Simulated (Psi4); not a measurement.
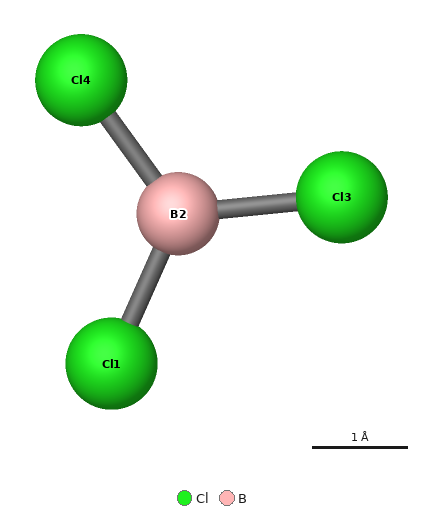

Figure 1. The structure (ball-and-stick view, seen on its broad side; atoms are numbered from 1 in the order of the input).

# Single-point calculation, with input and output: BCl$_{3}$ (charge +1)

The run: single-point calculation of BCl$_{3}$, charge +1, multiplicity 2. Method and program: MP2/6-311+G**, UHF (Psi4 1.11).

The geometry is that of the parent species in another charge or spin state. The geometry comes from this level: PBE0-D4/def2-TZVP.

## Log
```
Psi4 1.11 release

   => Loading Basis Set <=

    Name: 6-311+G**
    Role: ORBITAL
    Keyword: BASIS

         ---------------------------------------------------------
                                   SCF
                              UHF Reference
                        1 Threads,   2098 MiB Core
         ---------------------------------------------------------

  ==> Geometry <==

    Molecular point group: c1
    Full point group: C1

    Geometry (in Angstrom), charge = 1, multiplicity = 2:

       Center              X                  Y                   Z               Mass
    ------------   -----------------  -----------------  -----------------  -----------------
         CL          -0.257916983256     0.516443016744     1.638334916278    34.968852682000
         B            0.000003016744     0.000003016744    -0.000015083722    11.009305360000
         CL           0.942013016744    -1.423056983256    -0.324005083722    34.968852682000
         CL          -0.684096983256     0.906613016744    -1.314325083722    34.968852682000

  Running in c1 symmetry.

  Rotational constants: A =      0.10651  B =      0.10651  C =      0.05325 [cm^-1]
  Rotational constants: A =   3193.14334  B =   3193.02928  C =   1596.54315 [MHz]
  Nuclear repulsion =  230.173161754506793

  Charge       = 1
  Multiplicity = 2
  Electrons    = 55
  Nalpha       = 28
  Nbeta        = 27

  ==> Algorithm <==

  SCF Algorithm Type is PK.
  DIIS enabled.
  MOM disabled.
  Fractional occupation disabled.
  Guess Type is SAD.
  Energy threshold   = 1.00e-09
  Density threshold  = 1.00e-08
  Integral threshold = 1.00e-12

  ==> Primary Basis <==

  Basis Set: 6-311+G**
    Blend: 6-311+G**
    Number of shells: 52
    Number of basis functions: 112
    Number of Cartesian functions: 116
    Spherical Harmonics?: true
    Max angular momentum: 2

  ==> Integral Setup <==

  Using in-core PK algorithm.
   Calculation information:
      Number of atoms:                   4
      Number of AO shells:              52
      Number of primitives:             97
      Number of atomic orbitals:       116
      Number of basis functions:       112

      Integral cutoff                 1.00e-12
      Number of threads:                 1

  Performing in-core PK
  Using 40049912 doubles for integral storage.
  We computed 761107 shell quartets total.
  Whereas there are 950131 unique shell quartets.

  ==> DiskJK: Disk-Based J/K Matrices <==

    J tasked:                  Yes
    K tasked:                  Yes
    wK tasked:                  No
    Memory [MiB]:             1573
    Schwarz Cutoff:          1E-12

  Minimum eigenvalue in the overlap matrix is 2.5430155089E-03.
  Reciprocal condition number of the overlap matrix is 3.5807293628E-04.
    Using symmetric orthogonalization.

  ==> Pre-Iterations <==

  SCF Guess: Superposition of Atomic Densities via on-the-fly atomic UHF (no occupation information).

   -------------------------
    Irrep   Nso     Nmo
   -------------------------
     A        112     112
   -------------------------
    Total     112     112
   -------------------------

  ==> Iterations <==

                        Total Energy        Delta E     RMS |[F,P]|

   @UHF iter SAD: -1403.13146376197642   -1.40313e+03   0.00000e+00
   @UHF iter   1: -1402.86229776612981    2.69166e-01   2.17291e-03 ADIIS/DIIS
   @UHF iter   2: -1402.89567796338656   -3.33802e-02   1.07877e-03 ADIIS/DIIS
   @UHF iter   3: -1402.90436351099879   -8.68555e-03   3.13024e-04 ADIIS/DIIS
   @UHF iter   4: -1402.90570207164501   -1.33856e-03   8.17311e-05 DIIS
   @UHF iter   5: -1402.90584109882730   -1.39027e-04   1.86993e-05 DIIS
   @UHF iter   6: -1402.90584688229865   -5.78347e-06   5.56904e-06 DIIS
   @UHF iter   7: -1402.90584742514511   -5.42846e-07   1.87879e-06 DIIS
   @UHF iter   8: -1402.90584752226346   -9.71183e-08   5.22934e-07 DIIS
   @UHF iter   9: -1402.90584753231633   -1.00529e-08   2.09295e-07 DIIS
   @UHF iter  10: -1402.90584753524627   -2.92994e-09   2.07107e-07 DIIS
   @UHF iter  11: -1402.90584753354915    1.69712e-09   1.83693e-07 DIIS
   @UHF iter  12: -1402.90584752843142    5.11773e-09   7.55693e-08 DIIS
   @UHF iter  13: -1402.90584752800078    4.30646e-10   2.91143e-08 DIIS
   @UHF iter  14: -1402.90584752802079   -2.00089e-11   1.16798e-08 DIIS
   @UHF iter  15: -1402.90584752802465   -3.86535e-12   4.39775e-09 DIIS
  Energy and wave function converged.

  ==> Post-Iterations <==

   @Spin Contamination Metric:   2.541224477E-02
   @S^2 Expected:                7.500000000E-01
   @S^2 Observed:                7.754122448E-01
   @S   Expected:                5.000000000E-01
   @S   Observed:                5.000000000E-01

    Orbital Energies [Eh]
    ---------------------

    Alpha Occupied:

       1A   -105.134783     2A   -105.134774     3A   -105.134765
       4A    -10.860003     5A    -10.859992     6A    -10.859967
       7A     -8.334157     8A     -8.334147     9A     -8.334138
      10A     -8.325369    11A     -8.325360    12A     -8.325351
      13A     -8.323220    14A     -8.323210    15A     -8.323202
      16A     -8.016361    17A     -1.446317    18A     -1.388661
      19A     -1.388648    20A     -0.954252    21A     -0.867002
      22A     -0.867000    23A     -0.799494    24A     -0.762674
      25A     -0.762673    26A     -0.739463    27A     -0.732040
      28A     -0.732030

    Alpha Virtual:

      29A     -0.145001    30A     -0.098406    31A     -0.058997
      32A     -0.058997    33A     -0.056543    34A     -0.030601
      35A     -0.016461    36A     -0.016459    37A      0.003927
      38A      0.003929    39A      0.005606    40A      0.040797
      41A      0.046804    42A      0.046971    43A      0.046973
      44A      0.062628    45A      0.074831    46A      0.074836
      47A      0.092324    48A      0.092325    49A      0.274517
      50A      0.274522    51A      0.299671    52A      0.370468
      53A      0.390863    54A      0.400414    55A      0.400416
      56A      0.411538    57A      0.411544    58A      0.429545
      59A      0.464843    60A      0.476884    61A      0.476887
      62A      0.528592    63A      0.528597    64A      0.778451
      65A      0.778457    66A      0.805133    67A      0.846059
      68A      0.850268    69A      0.850277    70A      0.877441
      71A      0.892282    72A      0.892289    73A      0.907659
      74A      0.911243    75A      0.911247    76A      0.982643
      77A      1.026355    78A      1.274667    79A      1.274677
      80A      1.296815    81A      1.296819    82A      1.453635
      83A      1.593014    84A      1.593019    85A      1.841444
      86A      2.333034    87A      2.363692    88A      2.363709
      89A      2.366259    90A      2.366265    91A      2.428625
      92A      2.429715    93A      2.429726    94A      2.621972
      95A      2.621985    96A      2.636523    97A     10.063536
      98A     10.225327    99A     10.225335   100A     14.723604
     101A     26.403235   102A     26.428552   103A     26.428558
     104A     26.591857   105A     26.591866   106A     26.596064
     107A     26.850885   108A     26.850892   109A     27.080504
     110A    218.920439   111A    219.083112   112A    219.083121

    Beta Occupied:

       1A   -105.129412     2A   -105.129403     3A   -105.129395
       4A    -10.854405     5A    -10.854396     6A    -10.854386
       7A     -8.322739     8A     -8.322730     9A     -8.322722
      10A     -8.319987    11A     -8.319978    12A     -8.319969
      13A     -8.311440    14A     -8.311432    15A     -8.311424
      16A     -8.017379    17A     -1.413513    18A     -1.343017
      19A     -1.343009    20A     -0.940765    21A     -0.841058
      22A     -0.841048    23A     -0.791897    24A     -0.719208
      25A     -0.719200    26A     -0.643313    27A     -0.643307

    Beta Virtual:

      28A     -0.408325    29A     -0.146131    30A     -0.098280
      31A     -0.056611    32A     -0.056577    33A     -0.056576
      34A     -0.027108    35A     -0.015138    36A     -0.015136
      37A      0.004114    38A      0.004116    39A      0.008346
      40A      0.044413    41A      0.045995    42A      0.047352
      43A      0.047353    44A      0.062971    45A      0.080529
      46A      0.080532    47A      0.103499    48A      0.103502
      49A      0.281801    50A      0.281806    51A      0.297800
      52A      0.371649    53A      0.390720    54A      0.413541
      55A      0.413547    56A      0.418482    57A      0.418482
      58A      0.450467    59A      0.466912    60A      0.481042
      61A      0.481047    62A      0.529962    63A      0.529967
      64A      0.807628    65A      0.807634    66A      0.817769
      67A      0.888743    68A      0.888750    69A      0.889979
      70A      0.916963    71A      0.918499    72A      0.919440
      73A      0.919445    74A      0.925699    75A      0.925702
      76A      0.986597    77A      1.053446    78A      1.277554
      79A      1.277564    80A      1.312758    81A      1.312763
      82A      1.457382    83A      1.602454    84A      1.602458
      85A      1.840273    86A      2.364914    87A      2.364931
      88A      2.366373    89A      2.371150    90A      2.371156
      91A      2.433335    92A      2.461359    93A      2.461368
      94A      2.626072    95A      2.626085    96A      2.639765
      97A     10.071719    98A     10.233370    99A     10.233378
     100A     14.722713   101A     26.413848   102A     26.431039
     103A     26.431045   104A     26.598540   105A     26.602247
     106A     26.602255   107A     26.853027   108A     26.853034
     109A     27.082568   110A    218.923410   111A    219.086084
     112A    219.086092

    Final Occupation by Irrep:
              A
    DOCC [    27 ]
    SOCC [     1 ]
    NA   [    28 ]
    NB   [    27 ]

  @UHF Final Energy: -1402.90584752802465

   => Energetics <=

    Nuclear Repulsion Energy =            230.1731617545067934
    One-Electron Energy =               -2382.6984328287021526
    Two-Electron Energy =                 749.6194235461705375
    Total Energy =                      -1402.9058475280246512

  UHF NO Occupations:
  HONO-2 :   26  A 1.9945978
  HONO-1 :   27  A 1.9945966
  HONO-0 :   28  A 1.0000000
  LUNO+0 :   29  A 0.0054034
  LUNO+1 :   30  A 0.0054022
  LUNO+2 :   31  A 0.0005336
  LUNO+3 :   32  A 0.0005334

Computation Completed

Properties will be evaluated at   0.000000,   0.000000,   0.000000 [a0]

Properties computed using the SCF density matrix

 Multipole Moments:

 ------------------------------------------------------------------------------------
     Multipole            Electronic (a.u.)      Nuclear  (a.u.)        Total (a.u.)
 ------------------------------------------------------------------------------------

 L = 1.  Multiply by 2.5417464519 to convert [e a0] to [Debye]
 Dipole X            :         -0.0000216           -0.0000020           -0.0000236
 Dipole Y            :          0.0000313           -0.0000020            0.0000293
 Dipole Z            :         -0.0001607            0.0000100           -0.0001506
 Magnitude           :                                                    0.0001552

 ------------------------------------------------------------------------------------

	total time  =          3 seconds =       0.05 minutes
 MINTS: Wrapper to libmints.

   Calculation information:
      Number of threads:                 1
      Number of atoms:                   4
      Number of AO shells:              52
      Number of SO shells:              52
      Number of primitives:             97
      Number of atomic orbitals:       116
      Number of basis functions:       112

      Number of irreps:                  1
      Integral cutoff                 1.00e-12
      Number of functions per irrep: [ 112 ]

 OEINTS: Overlap, kinetic, potential, dipole, and quadrupole integrals
         stored in file 35.

      Computing two-electron integrals...done
      Computed 16283049 non-zero two-electron integrals.
        Stored in file 33.

  Module OCC Options:
  ----------------------------------------------------------------------------
  ACTIVE                        => (empty)
  BASIS_RELATIVISTIC            => (empty)
  BENCH                         => (empty)
  CACHELEVEL                    => (empty)
  CCL_ENERGY                    => (empty)
  CC_MAXITER                    => (empty)
  CC_TYPE                       => (empty)
  CEPA_OS_SCALE                 => (empty)
  CEPA_SOS_SCALE                => (empty)
  CEPA_SS_SCALE                 => (empty)
  CEPA_TYPE                     => (empty)
  CI_TYPE                       => (empty)
  CUBEPROP_BASIS_FUNCTIONS      => (empty)
  CUBEPROP_FILEPATH             => (empty)
  CUBEPROP_ISOCONTOUR_THRESHOLD => (empty)
  CUBEPROP_ORBITALS             => (empty)
  CUBEPROP_TASKS                => (empty)
  CUBIC_BASIS_TOLERANCE         => (empty)
  CUBIC_BLOCK_MAX_POINTS        => (empty)
  CUBIC_GRID_OVERAGE            => (empty)
  CUBIC_GRID_SPACING            => (empty)
  CUTOFF                        => (empty)
  DDX                           => (empty)
  DEBUG                         => (empty)
  DERTYPE                       => (empty)
  DF_BASIS_CC                   => (empty)
  DIE_IF_NOT_CONVERGED          => (empty)
  DIIS_MAX_VECS                 => (empty)
  DIIS_MIN_VECS                 => (empty)
  DKH_ORDER                     => (empty)
  DOCC                          => (empty)
  DO_DIIS                       => (empty)
  DO_LEVEL_SHIFT                => (empty)
  DO_SCS                        => (empty)
  DO_SOS                        => (empty)
  E3_SCALE                      => (empty)
  EA_POLES                      => (empty)
  EKT_EA                        => (empty)
  EKT_IP                        => (empty)
  EP_EA_POLES                   => (empty)
  EP_IP_POLES                   => (empty)
  EP_MAXITER                    => (empty)
  EXTERNAL_POTENTIAL_SYMMETRY   => (empty)
  E_CONVERGENCE                 => 1e-09           !
  FREEZE_CORE                   => (empty)
  FREEZE_CORE_POLICY            => (empty)
  FROZEN_DOCC                   => (empty)
  FROZEN_UOCC                   => (empty)
  INTEGRAL_PACKAGE              => (empty)
  IP_POLES                      => (empty)
  LEVEL_SHIFT                   => (empty)
  LITERAL_CFOUR                 => (empty)
  LS_THC_BASIS_TOLERANCE        => (empty)
  LS_THC_DF                     => (empty)
  LS_THC_PRUNING_SCHEME         => (empty)
  LS_THC_RADIAL_POINTS          => (empty)
  LS_THC_SPHERICAL_POINTS       => (empty)
  LS_THC_S_EPSILON              => (empty)
  LS_THC_WEIGHTS_TOLERANCE      => (empty)
  MAT_NUM_COLUMN_PRINT          => (empty)
  MAX_MOGRAD_CONVERGENCE        => (empty)
  MAX_RADIAL_MOMENT             => (empty)
  MBIS_D_CONVERGENCE            => (empty)
  MBIS_MAXITER                  => (empty)
  MBIS_PRUNING_SCHEME           => (empty)
  MBIS_RADIAL_POINTS            => (empty)
  MBIS_SPHERICAL_POINTS         => (empty)
  MOGRAD_DAMPING                => (empty)
  MOLDEN_WITH_VIRTUAL           => (empty)
  MO_MAXITER                    => (empty)
  MO_READ                       => (empty)
  MO_STEP_MAX                   => (empty)
  MO_WRITE                      => (empty)
  MP2_OS_SCALE                  => (empty)
  MP2_SOS_SCALE                 => (empty)
  MP2_SOS_SCALE2                => (empty)
  MP2_SS_SCALE                  => (empty)
  MP2_TYPE                      => CONV            !
  MP_TYPE                       => (empty)
  NAT_ORBS                      => (empty)
  NUM_FROZEN_DOCC               => 16              !
  NUM_FROZEN_UOCC               => (empty)
  NUM_GPUS                      => (empty)
  OCC_ORBS_PRINT                => (empty)
  OEPROP                        => (empty)
  OPT_METHOD                    => (empty)
  ORBITAL_OPTIMIZER_PACKAGE     => (empty)
  ORB_OPT                       => FALSE           !
  ORB_RESP_SOLVER               => (empty)
  ORTH_TYPE                     => (empty)
  OS_SCALE                      => (empty)
  PARENT_SYMMETRY               => (empty)
  PCG_BETA_TYPE                 => (empty)
  PCG_CONVERGENCE               => (empty)
  PCG_MAXITER                   => (empty)
  PCM                           => (empty)
  PE                            => (empty)
  PRINT                         => (empty)
  PRINT_NOONS                   => (empty)
  PROPERTIES                    => (empty)
  PROPERTIES_ORIGIN             => (empty)
  PUREAM                        => TRUE            !
  QC_MODULE                     => (empty)
  RAS1                          => (empty)
  RAS2                          => (empty)
  RAS3                          => (empty)
  RAS4                          => (empty)
  RELATIVISTIC                  => (empty)
  RELAXED                       => (empty)
  REMP_A                        => (empty)
  RESTRICTED_DOCC               => (empty)
  RESTRICTED_UOCC               => (empty)
  RMS_MOGRAD_CONVERGENCE        => (empty)
  R_CONVERGENCE                 => (empty)
  SCF_TYPE                      => PK              !
  SCREENING                     => (empty)
  SCS_TYPE                      => (empty)
  SOCC                          => (empty)
  SOS_TYPE                      => (empty)
  SPIN_SCALE_TYPE               => NONE            !
  SS_SCALE                      => (empty)
  SYMMETRIZE                    => (empty)
  TPDM_ABCD_TYPE                => (empty)
  WFN                           => (empty)
  WFN_TYPE                      => OMP2            !
  WRITER_FILE_LABEL             => (empty)
  ZORA_BASIS_TOLERANCE          => (empty)
  ZORA_NR_DEBUG                 => (empty)
  ZORA_PRUNING_SCHEME           => (empty)
  ZORA_RADIAL_POINTS            => (empty)
  ZORA_SPHERICAL_POINTS         => (empty)

 ==============================================================================
 ==============================================================================
 ==============================================================================

                             MP2

 ==============================================================================
 ==============================================================================
 ==============================================================================

	MO spaces per irreps...

	IRREP   FC   AOCC  BOCC  AVIR    BVIR  FV
	==========================================
	   A    16    12    11    84     85     0
	==========================================

	Computing MP2 energy using SCF MOs (Canonical MP2)...
	==============================================================================
	Nuclear Repulsion Energy (a.u.)    :   230.17316175450679
	SCF Energy (a.u.)                  : -1402.90584752802465
	REF Energy (a.u.)                  : -1402.90584752802465
	Alpha-Alpha Contribution (a.u.)    :    -0.06816288918640
	Alpha-Beta Contribution (a.u.)     :    -0.37010990109172
	Beta-Beta Contribution (a.u.)      :    -0.07530262799430
	Scaled_SS Correlation Energy (a.u.):    -0.04782183906023
	Scaled_OS Correlation Energy (a.u.):    -0.44413188131007
	SCS-MP2 Total Energy (a.u.)        : -1403.39780124839490
	SOS-MP2 Total Energy (a.u.)        : -1403.34997940933476
	SCSN-MP2 Total Energy (a.u.)       : -1403.15834683826279
	SCS-MP2-VDW Total Energy (a.u.)    : -1403.45132096001271
	SOS-PI-MP2 Total Energy (a.u.)     : -1403.42400138955304
	MP2 Correlation Energy (a.u.)      :    -0.51357541827242
	MP2 Total Energy (a.u.)            : -1403.41942294629712
	==============================================================================

	total time  =          3 seconds =       0.05 minutes
```

The run was set up as follows.

## Input file (bcl3.py)
```python
import psi4

psi4.set_memory(2200000000)
psi4.set_num_threads(1)
psi4.set_output_file('psi4.out', False)

geom = psi4.geometry("""
1 2
Cl    -0.257920     0.516440     1.638340
B      0.000000     0.000000    -0.000010
Cl     0.942010    -1.423060    -0.324000
Cl    -0.684100     0.906610    -1.314320
symmetry c1
""")

psi4.set_options({
    'reference': 'uhf',
    'puream': True,
    'e_convergence': 1e-09,
    'd_convergence': 1e-08,
    'scf_type': 'pk',
    'num_frozen_docc': 16,
    'mp2_type': 'conv',
    'maxiter': 100,
})

e_tot, wfn = psi4.energy("mp2/6-311+G**", return_wfn=True)
print('E =', round(e_tot, 9))
```

Launch command:
```bash
python bcl3.py
```

## Results in brief

```tsv
quantity	value
outcome	converged
total energy	−1403.419423 hartree
SCF energy	−1402.905848 hartree
MP2 energy	−1403.419423 hartree
correlation energy	−0.513575 hartree
basis functions	112
⟨S²⟩	0.775
hardware	1 thread of Intel Xeon (Granite Rapids), 32 GiB of memory available, shared host
wall time	9.3 s
peak memory	0.83 GiB
```
